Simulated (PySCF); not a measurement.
**C2H6AlClO (SMILES C[CH2][Al]([OH])[Cl]) at BP86/def2-SVP**

What is the vertical ionisation energy of C2H6AlClO at BP86/def2-SVP? 

The results are computed with PySCF 2.14.0.

## (1) The molecule

C2H6AlClO: 11 atoms, total charge 0, spin state singlet. As SMILES, `C[CH2][Al]([OH])[Cl]`. The coordinates come from a PBE0-D4/def2-TZVP relaxation. This is one conformer, not always the lowest.

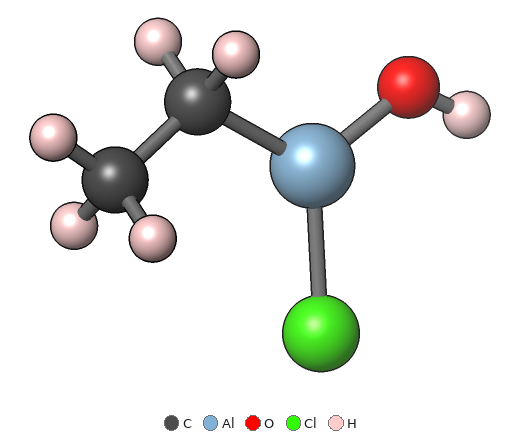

The structure, seen from a chosen angle (carbon dark grey, aluminium light blue, oxygen red, chlorine green, hydrogen pink).

## (2) A single-point energy at BP86/def2-SVP

Input file calc.py:

```python
# C[CH2][Al]([OH])[Cl]
from pyscf import gto, dft

mol = gto.M(
    atom='''
C       -0.715800      -0.198300      -1.511900
C       -0.078900      -0.757500      -0.240900
Al       0.497300       0.549600       1.073200
O        1.222600       0.046400       2.513800
Cl       0.243300       2.616300       0.754300
H       -0.030700       0.459000      -2.052600
H       -1.608200       0.392300      -1.291500
H       -1.013100      -0.996400      -2.198100
H        0.794100      -1.375300      -0.485300
H       -0.768200      -1.442900       0.267700
H        1.523100       0.649800       3.191600
''',
    charge=0,
    verbose=3,
    max_memory=1860,
    basis='def2-svp',
)

myscf = dft.RKS(mol)
myscf.xc = 'bp86'
myscf.grids.level = 2
myscf.conv_tol = 1e-10
myscf.kernel()
if not myscf.converged:
    myscf = myscf.newton().run(myscf.mo_coeff, myscf.mo_occ)

etot = myscf.e_tot
print(f'total energy: {etot:.8f} hartree')
```

Launch:

```sh
$ OMP_NUM_THREADS=1 python calc.py
```

The program printed:

```text
converged SCF energy = -857.529494687448
total energy: -857.52949469 hartree
```

Wall time 11 s (1 thread of Arm Neoverse V1, shared host); peak memory 0.53 GiB.

## (3) The doublet cation, same level

Input file calc.py:

```python
from pyscf import gto, dft

system = gto.Mole()
system.atom = '''
C     -0.715800    -0.198300    -1.511900
C     -0.078900    -0.757500    -0.240900
Al     0.497300     0.549600     1.073200
O      1.222600     0.046400     2.513800
Cl     0.243300     2.616300     0.754300
H     -0.030700     0.459000    -2.052600
H     -1.608200     0.392300    -1.291500
H     -1.013100    -0.996400    -2.198100
H      0.794100    -1.375300    -0.485300
H     -0.768200    -1.442900     0.267700
H      1.523100     0.649800     3.191600
'''
system.spin = 1
system.basis = 'def2-svp'
system.verbose = 3
system.max_memory = 1860
system.charge = 1
system.build()

mf = dft.UKS(system)
mf.xc = 'bp86'
mf.conv_tol = 1e-10
mf.grids.level = 2
mf.kernel()
if not mf.converged:
    mf = mf.newton().run(mf.mo_coeff, mf.mo_occ)

energy = mf.e_tot
print(f'total energy: {energy:.8f} hartree')
```

Launch:

```sh
$ OMP_NUM_THREADS=1 python calc.py
```

The program printed:

```text
converged SCF energy = -857.168545042112  <S^2> = 0.75190413  2S+1 = 2.0019032
total energy: -857.16854504 hartree
```

Wall time 27 s (1 thread of Arm Neoverse V1, shared host); peak memory 0.55 GiB.

## (4) Outcome

At BP86/def2-SVP:

```
                                          quantity          value
                   singlet C2H6AlClO: total energy  -857.52949 Eh
                  singlet C2H6AlClO: dipole moment         0.75 D
                    singlet C2H6AlClO: HOMO energy       -6.81 eV
                    singlet C2H6AlClO: LUMO energy       -0.82 eV
                  singlet C2H6AlClO: HOMO–LUMO gap        5.99 eV
                      doublet cation: total energy  -857.16855 Eh
doublet cation: HOMO energy (highest over α and β)      -12.87 eV
 doublet cation: LUMO energy (lowest over α and β)      -12.74 eV
                              doublet cation: ⟨S²⟩          0.752
vertical ionisation energy (to the doublet cation)       9.822 eV
```

Removing an electron at fixed nuclei costs 9.82 eV (948 kJ/mol). The negative HOMO energy of the first species, 6.81 eV, lies 3.01 eV below that difference. Mulliken charges (singlet C2H6AlClO) run from -0.40 on O4 to +0.66 on Al3; they depend strongly on the basis. Mulliken charges (doublet cation) run from -0.31 on C2 to +0.80 on Al3; they depend strongly on the basis.
